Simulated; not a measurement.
# A thicker film of Li2S (110) from two thinner ones

In a field along its normal an insulating film takes a dipole p. Written as a length, p/(ε₀AE), it should grow by 1 − 1/ε for each ångström added.

Set-up. Plane waves with PAW datasets (the program's set soft_2), PBE; antifluorite films relaxed at a bulk in-plane lattice constant near the measured one, then held in weak fields of both signs with a dipole correction (A is the cell's area, E the outer field).

```tsv
run	distance between the outer atoms (Å)	p/(ε₀AE) (Å)
4 units	5.917	6.678
6 units	9.968	9.670
9 units	16.018	?
```

**Question.** What value belongs in the row marked “?”, and how far can the other rows tell?

Two rows fix a line: slope = (9.670 − 6.678) / (9.968 − 5.917) = 0.7386, intercept 2.3077. That slope means ε = 1/(1 − 0.7386) = 3.83. At 16.018 it gives 0.7386 × 16.018 + 2.3077 = 14.139 Å, beyond the rows fitted. Rounding of the rows alone allows about ±0.003 Å there; two rows can't show whether the line holds.

The run itself gives 14.152 Å: a miss of +0.013 Å, or 0.1 % of the value. The length is met to within 1 %, though ε is more sensitive than the length: the two thickest films give ε = 3.86.

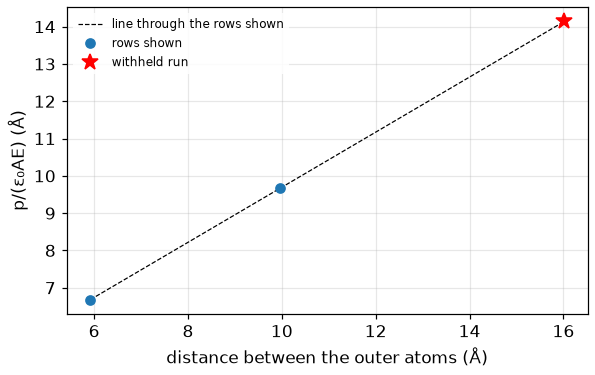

The fit and the withheld run.

**Limits.** This is the electronic response alone. A unit is one step of the cut along the normal (a plane, a pair of planes or a cell), and the layers relax along it, away from their bulk spacing where the functional's lattice constant differs from the one held.

Measured cost of this study's runs, whether or not they are used above (Li2S), all on 4 threads of Arm Neoverse V1, shared host:

| run | level | atoms | k-mesh | cutoff | runs | wall time |
| --- | --- | --- | --- | --- | --- | --- |
| relaxation of atoms | PBE | 12 | 6×6×1 | 420 eV | 3 | 24 to 61 s each |
| SCF | PBE | 12 | 6×6×1 | 420 eV | 2 | 12 s each |
| relaxation of atoms | PBE | 18 | 6×6×1 | 420 eV | 1 | 1.8 min |
| SCF | PBE | 18 | 6×6×1 | 420 eV | 2 | 22 s each |
| relaxation of atoms and DOS | PBE | 27 | 6×6×1 | 420 eV | 1 | 3.8 min |
| SCF | PBE | 27 | 6×6×1 | 420 eV | 2 | 48 to 51 s each |
| relaxation of atoms | PBE | 27 | 6×6×1 | 420 eV | 2 | 97 s to 1.7 min each |
| SCF and bands | PBE | 3 | 8×8×8 | 420 eV | 1 | 0.76 s |
| align-bands (post-processing) | PBE | 27 | – | – | 2 | 0.06 to 0.08 s each |
| SCF | HSE06 | 3 | 6×6×6 | 420 eV | 1 | 4.3 s |

[Logs are printed without paths, hosts, clocks, repeated set-up lines and the standing remarks that a program may print on its own settings, such as how far it seeks lower states.]
